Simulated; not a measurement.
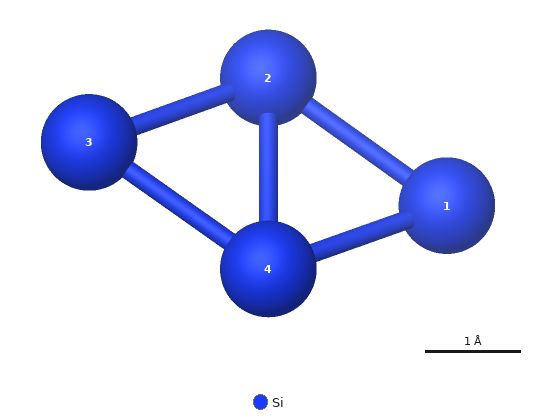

*The structure (ball-and-stick view, seen at a tilt; atoms are numbered from 1 in the order of the input).*

**Single-point calculation, with input and output: Si$_{4}$ (charge +1)**

Si$_{4}$, charge +1, multiplicity 2, set up with UKS PBE0/6-31++G**.

The geometry comes from this level: r2SCAN-D4/def2-TZVP.

### Input file
```yaml
crystal:
  periodic: [true, true, true]
  atoms:
    - {symbol: Si, position_ang: [0.908290, 1.760813, -0.037061]}
    - {symbol: Si, position_ang: [-0.907349, 0.480832, 0.608121]}
    - {symbol: Si, position_ang: [-0.913707, -1.758202, 0.026852]}
    - {symbol: Si, position_ang: [0.912765, -0.483443, -0.597913]}
basis:
  gaussian: {orbitals: "6-31++G**"}
total_charge: 1
magnetization: {spin_polarized: true, initial_magnetization: 1}
hamiltonian: {xc: {name: PBE0}}
scf: {lower_state_search: full}
output: {forces: true}
```

Run as:
```bash
dft run in.yaml --threads 2 --pin off --events-out ev --progress --plain --max-ram 4352MiB
```

### Log
```
Error: YAML parse error: error: line 2 column 3: crystal: missing field `lattice` (a structure is typed as `lattice` and `atoms`, a molecule's as `atoms` in Å alone, or read from a run's directory, `checkpoint`)
 --> <input>:2:3
  |
1 | crystal:
2 |   periodic: [true, true, true]
  |   ^ crystal: missing field `lattice` (a structure is typed as `lattice` and `atoms`, a molecule's as `atoms` in Å alone, or read from a run's directory, `checkpoint`)
3 |   atoms:
4 |     - {symbol: Si, position_ang: [0.908290, 1.760813, -0.037061]}
  |
```

### Outcome

| quantity | value |
| --- | --- |
| outcome | refused by the program |
| hardware | 2 threads of Arm Neoverse V1, 23 GiB of memory available, shared host |

This input holds a deliberate fault: periodic. The program refused the input: “YAML parse error: error: line 2 column 3: crystal: missing field `lattice` (a structure is typed as `lattice` and `atoms`, a molecule's as `atoms` in Å alone, or read from a run's directory, `checkpoint`) --> <input>:2:3 | 1 | crystal: 2 | periodic: [true, true, true] | ^ crystal: missing field `lattice` (a structure …”

Cost: the run behind this (4 atoms in its input) lasted 0.05 s of wall time on 2 threads of Arm Neoverse V1. The machine was shared, and the program was a development build.
